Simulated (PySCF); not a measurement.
**Frequency calculation, with input and output: CH₇NSi**

- system: CH₇NSi
- method: RKS PBE0-D4/def2-TZVP, density fitting (PySCF 2.14.0)

The geometry comes from this level: PBE0-D4/def2-TZVP.

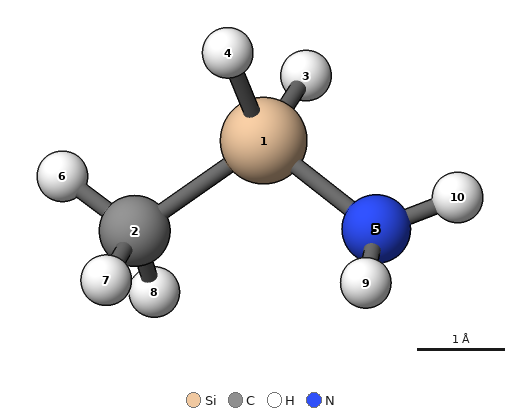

Fig. 1: The structure (ball-and-stick view, seen at a tilt; atoms are numbered from 1 in the order of the input).

Input
```python
import json, numpy as np
from pyscf import gto, scf, dft, mp, cc
EV, BOHR = 27.211386245988, 0.529177210903
mol = gto.M(atom="""
Si -0.007644 0.711556 0.666622
C 0.581234 -1.021377 1.021446
H -1.392076 0.935073 1.165856
H 0.883320 1.659669 1.406911
N -0.066771 0.962239 -1.038251
H 0.621847 -1.200781 2.098779
H 1.586856 -1.180627 0.622531
H -0.084864 -1.759754 0.570491
H 0.767515 0.839115 -1.590314
H -0.617149 1.723904 -1.401551
""", basis="def2-tzvp", charge=0, spin=0, max_memory=8670, verbose=0)
def mean_field(mol, dm=None):
    mf = dft.RKS(mol, xc="pbe0").density_fit()
    mf.conv_tol = 1e-9; mf.grids.level = 4
    mf.kernel(dm0=dm)
    if not mf.converged: mf = mf.newton().run(mf.mo_coeff, mf.mo_occ)
    assert mf.converged
    return mf
def d4(mol):
    from pyscf.dispersion.dftd4 import DFTD4Dispersion
    real = gto.M(atom=[(mol.atom_pure_symbol(i), mol.atom_coord(i)) for i in range(10)], unit='B', charge=mol.charge, spin=None, basis='def2-svp', verbose=0)
    r = DFTD4Dispersion(real, xc="pbe0", atm=True).get_dispersion(grad=True); return r["energy"], r["gradient"]
def energy_and_gradient(mol, dm=None):
    mf = mean_field(mol, dm); e, g = d4(mol)
    return mf, (mf.e_tot + e) * EV, (mf.nuc_grad_method().kernel()[:10] + g) * EV / BOHR
out = {}
from pyscf.hessian import thermo
mf = mean_field(mol); n = mol.natm; h = mf.Hessian().kernel(); x0 = mol.atom_coords()
for i in range(n):
    for a in range(3):
        g = []
        for s in (1, -1):
            x = x0.copy(); x[i, a] += s * 0.005; g.append(d4(mol.set_geom_(x, unit='B', inplace=False))[1])
        h[i, :, a, :] += (g[0] - g[1]) / 0.01
for i in range(n): h[i, i] -= h[i].sum(0)  # translational sum rule: the analytic Hessian lacks the grid's response
w = thermo.harmonic_analysis(mol, h, imaginary_freq=False)['freq_wavenumber']; r = w[w > 0] * 1.239842e-4; T = [298.15, 498.15, 698.15, 898.15]
print("Vibrations: " + " ".join(f"{a:.2f}" for a in w) + f" cm⁻¹, zero-point energy {r.sum() / 2:.6f} eV")
A = [r.sum() / 2 + 8.617333e-5 * t * np.log(1 - np.exp(-r / 8.617333e-5 / t)).sum() for t in T]
out.update(energy=(mf.e_tot + d4(mol)[0]) * EV, converged=True, hessian=(h.transpose(0, 2, 1, 3).reshape(3 * n, -1) * EV / BOHR**2).round(5).tolist(), temperatures=T, free_energy=A)
out['s2'] = mf.spin_square()[0]; out['nelec'] = mol.nelec
print(f"Total energy {out['energy']:.6f} eV, <S^2> {out['s2']:.4f}")
json.dump(out, open("out.json", "w"), default=float)
```

Launch command:
```bash
OMP_NUM_THREADS=4 python run.py
```

What the program printed
```
Vibrations: 150.28 164.45 266.59 407.22 500.48 654.57 686.81 744.98 834.43 875.99 893.79 951.75 977.65 1275.64 1447.81 1450.39 1585.62 2156.30 2210.24 3048.69 3128.67 3142.11 3597.69 3688.83 cm⁻¹, zero-point energy 2.159866 eV
Total energy -10514.685745 eV, <S^2> 0.0000
```

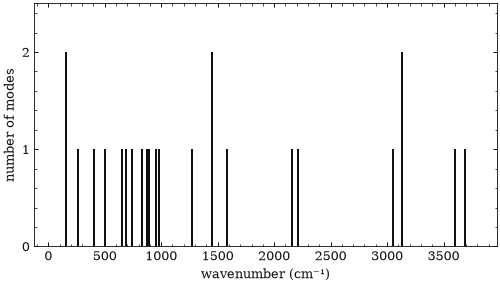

Fig. 2: Harmonic vibrational wavenumbers from the force constants; neighbouring modes closer than 16 cm⁻¹ are counted in one stick. 24 modes from 150 to 3689 cm⁻¹, none imaginary.

Results in brief

```csv
quantity,value
outcome,converged
total energy,−10514.6857 eV
hardware,"4 threads of AMD EPYC, 149 GiB of memory available, shared host"
wall time,79 s (CPU time 4.8 min)
peak memory,1.9 GiB
```
